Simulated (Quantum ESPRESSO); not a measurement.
# Carriers in Al3Ga5N8 (alloy, x = 0.625, one random ordering in a cell of 16 atoms, cell built by hand), part 5 of 7

Wanted: the gap, valleys, effective masses and constant-relaxation-time transport of Al3Ga5N8 (alloy, x = 0.625, one random ordering in a cell of 16 atoms, cell built by hand).

Quantum ESPRESSO 7.5; DFT PBEsol, scalar-relativistic, plane waves, GBRV ultrasoft pseudopotentials.

So far, gap on the ground-state mesh (eV): step 2 (a first look on a coarse mesh) 2.49; step 3 (relaxation) 2.51. The relaxed cell has a = 6.301, c = 8.892 Å (conventional setting).

The structure was built from a prototype and need not be the compound's stable phase.

## 6. Bands along a path

The levels are followed along a path through the zone.

A path through the symmetry points, for the eye.

Input file bands.in:

```
&control
  verbosity = 'high'
   calculation = 'bands'
   prefix = 'x'
   outdir = './tmp'
   pseudo_dir = './pseudo'
/
&system
  nbnd = 94
   ibrav = 0
   nat = 16
   ntyp = 3
   ecutwfc = 45.0
   ecutrho = 270.0
   occupations = 'fixed'
/
&electrons
  diago_full_acc = .true.
  diago_thr_init = 1.0d-9
   conv_thr = 1.0d-12
   mixing_beta = 0.7
   electron_maxstep = 100
/
ATOMIC_SPECIES
 Ga     69.7230  Ga.upf
 Al     26.9815  Al.upf
 N      14.0070  N.upf
CELL_PARAMETERS angstrom
    -3.150378907    3.150378907    4.446176798
     3.150378907   -3.150378907    4.446176798
     3.150378907    3.150378907   -4.446176798
ATOMIC_POSITIONS crystal
 Ga     0.250159469   0.250159469   0.500318937
 Ga     0.250159469   0.749840531   0.000000000
 Al     0.250000000   0.750000000   0.500000000
 Al     0.250469822   0.250469822   0.000000000
 Al     0.749530178   0.749530178   0.000000000
 Ga     0.750000000   0.250000000   0.500000000
 Ga     0.749840531   0.250159469   0.000000000
 Ga     0.749840531   0.749840531   0.499681063
 N      0.380135379   0.630090536   0.750044843
 N      0.372568041   0.127645708   0.244922334
 N      0.369909464   0.119954307   0.750044843
 N      0.369909464   0.619864621   0.249955157
 N      0.872354292   0.117276626   0.244922334
 N      0.872354292   0.627431959   0.755077666
 N      0.880045693   0.630090536   0.249955157
 N      0.882723374   0.127645708   0.755077666
K_POINTS crystal
 76
   0.000000000  0.000000000  0.000000000 1
   0.000000000  0.000000000  0.062500000 1
   0.000000000  0.000000000  0.125000000 1
   0.000000000  0.000000000  0.187500000 1
   0.000000000  0.000000000  0.250000000 1
   0.000000000  0.000000000  0.312500000 1
   0.000000000  0.000000000  0.375000000 1
   0.000000000  0.000000000  0.437500000 1
      [... 68 more points cut here ...]
```

On the command line:

```bash
$ OMP_NUM_THREADS=1 mpirun -n 4 pw.x -nk 4 -in bands.in > bands.out
```

The program printed:

```text
[banners, grids, parts of the stress and lines that vanish by symmetry left out]
[banner, memory and clock lines left out]
Program PWSCF v.7.5

     Atomic positions and unit cell read from directory:
     ./tmp/x.save/

     Message from routine setup:
     using ibrav=0 with symmetry is DISCOURAGED, use correct ibrav instead

     G-vector sticks info

     bravais-lattice index     =            0
     lattice parameter (alat)  =      11.8945  a.u.
     unit-cell volume          =    1191.1567 (a.u.)^3
     number of atoms/cell      =           16
     number of atomic types    =            3
     number of electrons       =       144.00
     number of Kohn-Sham states=           94
     kinetic-energy cutoff     =      45.0000  Ry
     charge density cutoff     =     270.0000  Ry
     Exchange-correlation= SLA  PW   PSX  PSC
                           (   1   4  10   8   0   0   0)

     celldm(1)=  11.894511  celldm(2)=   0.000000  celldm(3)=   0.000000
     celldm(4)=   0.000000  celldm(5)=   0.000000  celldm(6)=   0.000000

     crystal axes: (cart. coord. in units of alat)
               a(1) = (  -0.500513   0.500513   0.706381 )
               a(2) = (   0.500513  -0.500513   0.706381 )
               a(3) = (   0.500513   0.500513  -0.706381 )

     reciprocal axes: (cart. coord. in units 2 pi/alat)
               b(1) = ( -0.000000  0.998976  0.707833 )
               b(2) = (  0.998976 -0.000000  0.707833 )
               b(3) = (  0.998976  0.998976  0.000000 )

     PseudoPot. # 1 for Ga read from file:
     ./pseudo/Ga.upf
     Pseudo is Ultrasoft + core correction, Zval = 19.0
     Using radial grid of  871 points,  6 beta functions with:
                l(1) =   0
                l(2) =   0
                l(3) =   1
                l(4) =   1
                l(5) =   2
                l(6) =   2
     Q(r) pseudized with  8 coefficients,  rinner =    1.250   1.250   1.250
                                                       1.250   1.250

     PseudoPot. # 2 for Al read from file:
     ./pseudo/Al.upf
     Pseudo is Ultrasoft + core correction, Zval =  3.0
     Using radial grid of  893 points,  3 beta functions with:
                l(1) =   0
                l(2) =   1
                l(3) =   2
     Q(r) pseudized with  8 coefficients,  rinner =    0.900   0.900   0.900
                                                       0.900   0.900

     PseudoPot. # 3 for N  read from file:
     ./pseudo/N.upf
     Pseudo is Ultrasoft + core correction, Zval =  5.0
     Using radial grid of  729 points,  4 beta functions with:
                l(1) =   0
                l(2) =   0
                l(3) =   1
                l(4) =   1
     Q(r) pseudized with  8 coefficients,  rinner =    0.900   0.900   0.900

     atomic species   valence    mass     pseudopotential
     Ga               19.00    69.72300     Ga( 1.00)
     Al                3.00    26.98150     Al( 1.00)
     N                 5.00    14.00700     N ( 1.00)

      8 Sym. Ops. (no inversion) found

   Cartesian axes

     site n.     atom                  positions (alat units)
         1        Ga     tau(   1) = (   0.2504160   0.2504160   0.0000000  )
         2        Ga     tau(   2) = (   0.2500967  -0.2500967   0.7063810  )
         3        Al     tau(   3) = (   0.5005127   0.0000000   0.3531905  )
         4        Al     tau(   4) = (   0.0000000  -0.0000000   0.3538543  )
         5        Al     tau(   5) = (  -0.0000000   0.0000000   1.0589078  )
         6        Ga     tau(   6) = (   0.0000000   0.5005127   0.3531905  )
         7        Ga     tau(   7) = (  -0.2500967   0.2500967   0.7063810  )
         8        Ga     tau(   8) = (   0.2500967   0.2500967   0.7063810  )
         9        N      tau(   9) = (   0.5005127   0.2503012   0.1837870  )
        10        N      tau(  10) = (   0.0000000   0.2451735   0.1803330  )
        11        N      tau(  11) = (   0.2503012   0.5005127  -0.1837870  )
        12        N      tau(  12) = (   0.2502114   0.0000000   0.5225940  )
        13        N      tau(  13) = (  -0.2553392   0.5005127   0.5260480  )
        14        N      tau(  14) = (   0.2553392   0.5005127   0.5260480  )
        15        N      tau(  15) = (   0.0000000   0.2502114   0.8901680  )
        16        N      tau(  16) = (   0.0000000   0.7558519   0.1803330  )

   Crystallographic axes

     site n.     atom                  positions (cryst. coord.)
         1        Ga     tau(   1) = (  0.2501595  0.2501595  0.5003189  )
         2        Ga     tau(   2) = (  0.2501595  0.7498405 -0.0000000  )
         3        Al     tau(   3) = (  0.2500000  0.7500000  0.5000000  )
         4        Al     tau(   4) = (  0.2504698  0.2504698  0.0000000  )
         5        Al     tau(   5) = (  0.7495302  0.7495302 -0.0000000  )
         6        Ga     tau(   6) = (  0.7500000  0.2500000  0.5000000  )
         7        Ga     tau(   7) = (  0.7498405  0.2501595  0.0000000  )
         8        Ga     tau(   8) = (  0.7498405  0.7498405  0.4996811  )
         9        N      tau(   9) = (  0.3801354  0.6300905  0.7500448  )
        10        N      tau(  10) = (  0.3725680  0.1276457  0.2449223  )
        11        N      tau(  11) = (  0.3699095  0.1199543  0.7500448  )
        12        N      tau(  12) = (  0.3699095  0.6198646  0.2499552  )
        13        N      tau(  13) = (  0.8723543  0.1172766  0.2449223  )
        14        N      tau(  14) = (  0.8723543  0.6274320  0.7550777  )
        15        N      tau(  15) = (  0.8800457  0.6300905  0.2499552  )
        16        N      tau(  16) = (  0.8827234  0.1276457  0.7550777  )

     number of k points=    76
                       cart. coord. in units 2pi/alat
        k(    1) = (   0.0000000   0.0000000   0.0000000), wk =   0.0263158
        k(    2) = (   0.0624360   0.0624360   0.0000000), wk =   0.0263158
        k(    3) = (   0.1248720   0.1248720   0.0000000), wk =   0.0263158
        [... further k-points left out ...]
        [...]

                       cryst. coord.
        k(    1) = (   0.0000000   0.0000000   0.0000000), wk =   0.0263158
        k(    2) = (  -0.0000000   0.0000000   0.0625000), wk =   0.0263158
        k(    3) = (  -0.0000000   0.0000000   0.1250000), wk =   0.0263158
        [... further k-points left out ...]
        [...]

     Dense  grid:    89199 G-vectors     FFT dimensions: (  64,  64,  64)

     Smooth grid:    48583 G-vectors     FFT dimensions: (  54,  54,  54)

     Dynamical RAM for                 wfc:       8.71 MB

     Dynamical RAM for     wfc (w. buffer):       8.71 MB

     Dynamical RAM for           str. fact:       4.08 MB

     Dynamical RAM for           local pot:       0.00 MB

     Dynamical RAM for          nlocal pot:      16.77 MB

     Dynamical RAM for                qrad:       3.96 MB

     Dynamical RAM for          rho,v,vnew:      10.08 MB

     Dynamical RAM for           G-vectors:       5.47 MB

     Dynamical RAM for          h,s,v(r/c):       1.62 MB

     Dynamical RAM for          <psi|beta>:       0.26 MB

     Dynamical RAM for                 psi:      17.42 MB

     Dynamical RAM for                hpsi:      17.42 MB

     Dynamical RAM for                spsi:      17.42 MB

     Dynamical RAM for      wfcinit/wfcrot:      17.62 MB

     Dynamical RAM for           addusdens:      67.03 MB

     The potential is recalculated from file :
     ./tmp/x.save/charge-density

     Starting wfcs are  104 randomized atomic wfcs

     Band Structure Calculation
     Davidson diagonalization with overlap

     Computing kpt #:     1  of    19 on this pool

     Computing kpt #:     2  of    19 on this pool

     Computing kpt #:     3  of    19 on this pool

     Computing kpt #:     4  of    19 on this pool

     Computing kpt #:     5  of    19 on this pool

     Computing kpt #:     6  of    19 on this pool

     Computing kpt #:     7  of    19 on this pool

     Computing kpt #:     8  of    19 on this pool

     Computing kpt #:     9  of    19 on this pool

     Computing kpt #:    10  of    19 on this pool

     Computing kpt #:    11  of    19 on this pool

     Computing kpt #:    12  of    19 on this pool

     Computing kpt #:    13  of    19 on this pool

     Computing kpt #:    14  of    19 on this pool

     Computing kpt #:    15  of    19 on this pool

     Computing kpt #:    16  of    19 on this pool

     Computing kpt #:    17  of    19 on this pool

     Computing kpt #:    18  of    19 on this pool

     Computing kpt #:    19  of    19 on this pool

     ethr =  1.00E-09,  avg # of iterations = 40.1

     End of band structure calculation

          k = 0.0000 0.0000 0.0000 (  6017 PWs)   bands (ev):

   -82.8769 -82.8762 -82.8760 -82.8760 -82.8709 -82.8702 -82.8699 -82.8699
   -82.8650 -82.8650 -82.8646 -82.8646 -82.8323 -82.8198 -82.8198  -6.2455
    -5.2414  -5.0800  -5.0722  -5.0722  -4.7860  -4.7037  -4.7037  -3.6863
    -3.6863  -3.6684  -3.6673  -3.6351  -3.6220  -3.6019  -3.5863  -3.5863
    -3.5139  -3.4990  -3.4990  -3.4645  -3.4222  -3.4220  -3.4049  -3.4049
    -3.3564  -2.7332  -2.7332  -2.4647  -2.3797  -2.0527  -2.0527  -1.9853
     2.4449   2.4449   2.6511   3.0575   3.2595   3.6563   4.1748   6.9388
     6.9388   6.9672   6.9680   6.9711   6.9711   8.3921   8.3921   8.4269
     8.5101   8.6769   8.6769   8.6985   8.7330   9.3099   9.3933   9.3933
    11.9038  12.6266  12.6266  12.7463  14.3963  14.3963  14.8703  15.6682
    15.7066  16.6008  17.6544  18.3537  18.3537  18.5577  18.6907  19.3880
    19.4636  19.7908  19.8865  20.1658  20.1658  20.2136

          k = 0.0624 0.0624 0.0000 (  6066 PWs)   bands (ev):

   -82.8769 -82.8763 -82.8762 -82.8762 -82.8709 -82.8702 -82.8702 -82.8702
   -82.8652 -82.8652 -82.8650 -82.8647 -82.8326 -82.8199 -82.8199  -6.2288
    -5.2411  -5.0830  -5.0716  -5.0714  -4.7861  -4.7084  -4.7042  -3.6865
[...]
19.5078  19.8288  19.8964  20.1720  20.2095  20.2428

     [... levels at further k-points left out ...]

     [... levels at further points cut ...]
          k = 0.0000 0.0000 0.7078 (  6074 PWs)   bands (ev):

[...]
-3.5166  -3.5077  -3.4906  -3.4825  -3.4825  -3.4582  -3.4460  -3.4259
    -3.4174  -3.2896  -2.8342  -2.8342  -2.7317  -2.5120  -1.8653  -1.8653
     4.0036   4.0427   4.0427   4.2608   4.8182   4.8444   5.4580   5.6371
     5.9833   5.9943   5.9943   6.3096   6.3652   6.3652   6.3786   6.6560
     7.8232   7.8232   8.2489   8.2489   8.4102   8.4102   8.5212   8.7069
    14.3584  14.4729  15.4747  15.4747  16.3174  16.3174  16.3880  16.5461
    16.7321  17.1285  17.1947  17.1947  17.5090  18.0160  18.1040  19.2931
    19.2931  19.6321  20.0733  20.1801  20.1801  20.2143

     XML data file, pseudopotentials, collected wavefunctions
```

Wall time 4.4 min (4 MPI ranks of Arm Neoverse V2, shared host); peak memory 0.15 GiB.

The electronic bands at the labelled points (eV, zero at the Fermi or highest occupied level of the dense run; v1 is the highest filled band, c1 the lowest empty one):

| point | v4 | v3 | v2 | v1 | c1 | c2 | c3 | c4 |
| --- | --- | --- | --- | --- | --- | --- | --- | --- |
| Γ | -0.66 | -0.08 | 0.00 | 0.00 | 2.51 | 3.23 | 3.23 | 3.35 |
| X | -0.98 | -0.97 | -0.83 | -0.65 | 4.95 | 4.99 | 6.04 | 6.05 |
| P | -0.96 | -0.95 | -0.95 | -0.75 | 5.59 | 5.71 | 5.80 | 5.80 |
| N | -0.56 | -0.50 | -0.36 | -0.35 | 4.70 | 4.80 | 5.28 | 5.45 |
| Γ | -0.66 | -0.08 | 0.00 | 0.00 | 2.51 | 3.23 | 3.23 | 3.35 |
| M | -0.98 | -0.98 | -0.87 | -0.69 | 4.96 | 5.08 | 6.08 | 6.08 |
| S | -1.31 | -1.20 | -1.08 | -0.42 | 5.32 | 5.38 | 5.79 | 6.21 |
| jump to S0 | -1.31 | -1.20 | -1.08 | -0.42 | 5.32 | 5.38 | 5.79 | 6.21 |
| Γ | -0.66 | -0.08 | 0.00 | 0.00 | 2.51 | 3.23 | 3.23 | 3.35 |
| jump to X | -0.98 | -0.97 | -0.83 | -0.65 | 4.95 | 4.99 | 6.04 | 6.05 |
| R | -1.05 | -0.97 | -0.83 | -0.78 | 5.62 | 5.64 | 5.75 | 5.96 |
| jump to G | -1.05 | -0.97 | -0.83 | -0.78 | 5.62 | 5.64 | 5.75 | 5.96 |
| M | -0.98 | -0.98 | -0.87 | -0.69 | 4.96 | 5.08 | 6.08 | 6.08 |

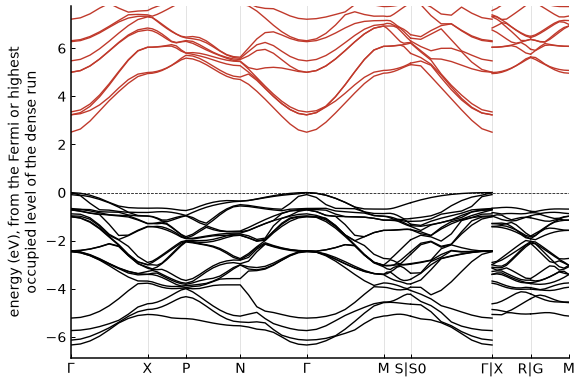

Electronic bands along the path; lines of filled and empty bands in two colours.

The path shows a direct gap of 2.51 eV (valence top at Γ, conduction bottom at Γ).

(Part 5 of 7 ends here.)

[Launcher and loader lines and one remark on files are left out of these logs.]

[Logs are printed without paths, hosts, clocks, repeated set-up lines and the standing remarks that a program may print on its own settings, such as how far it seeks lower states.]

[Hosts, paths, dates, database ids (printed as entryN), source tags and the programs' standing remarks are cut or masked in the printed files.]
